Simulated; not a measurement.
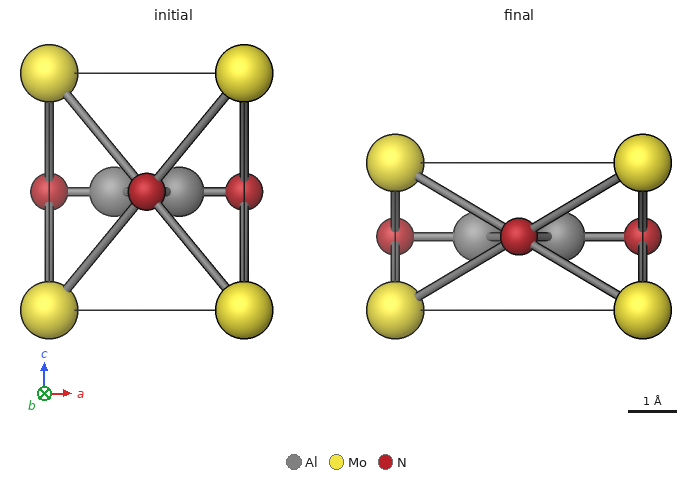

The structure of crystalline Al₂MoN₃ (a generated structure, set up in P6/mmm) (coarse preliminary run) before (left) and after (right) a relaxation, at one scale.

A ball-and-stick model of the cell of the calculation, seen along the b axis.

Level of theory: DFT PBE, scalar-relativistic, plane waves, PAW.

Input
```yaml
crystal:
  lattice:
    - [4.7565669, 0.0, 0.0]
    - [-2.37828345, 4.11930777, 0.0]
    - [0.0, 0.0, 5.00572013]
  atoms:
    - { symbol: Al, position: [0.33333333, 0.66666667, 0.5] }
    - { symbol: Al, position: [0.66666667, 0.33333333, 0.5] }
    - { symbol: Mo, position: [0.0, 0.0, 0.0], spin: 1.0 }
    - { symbol: "N", position: [0.5, 0.0, 0.5] }
    - { symbol: "N", position: [0.0, 0.5, 0.5] }
    - { symbol: "N", position: [0.5, 0.5, 0.5] }
basis:
  ecutwfc: 420
kpoints:
  mp_grid: { grid: [6, 6, 4] }
hamiltonian:
  xc: pbe
scf:
  occupations: { method: gaussian, width: 0.1 }
  lower_state_search: "off"
output:
  forces: true
  stress: true
  eigenvalues: true
  populations: true
magnetization:
  spin_polarized: true
relax:
  adjacent_minimum: "off"
  f_tol: 0.04
  max_steps: 70
  cell: { stress_tol: 0.4 }
```

Launched with:
```bash
dft run input.yaml --threads 1 --pin off --max-ram 2560MiB --backend cpu --events-out ev --progress --plain --runs-dir out
```

Q: What changed between the two?

A: No atom moves by more than 0.005 Å relative to the cell. The volume changes by +0.2 %, with a = b 4.757 → 6.039 Å (+27.0 %), c 5.006 → 3.112 Å (−37.8 %). Some distances before and after: Al1–N4 1.373 → 1.743 Å, Mo3–N4 3.453 → 3.397 Å. The space group stays P6/mmm (No. 191). Over 14 accepted moves (17 points after the start) the energy falls by 4291 meV per atom. All forces vanish by symmetry, so only the cell relaxes. Pressure: 123.71 GPa at the start and 0.12 GPa at the end. The line search rejected the trial step at point 11 of the run, counted from 0. At 2 points the geometry stayed and the basis and grid were re-selected for the new cell (energy shift of 116 meV per atom at most each time). Cost: 2.3 min on 1 thread of Intel(R) Xeon(R) Processor @ 2.70GHz, on a shared host, peak memory 0.45 GiB.
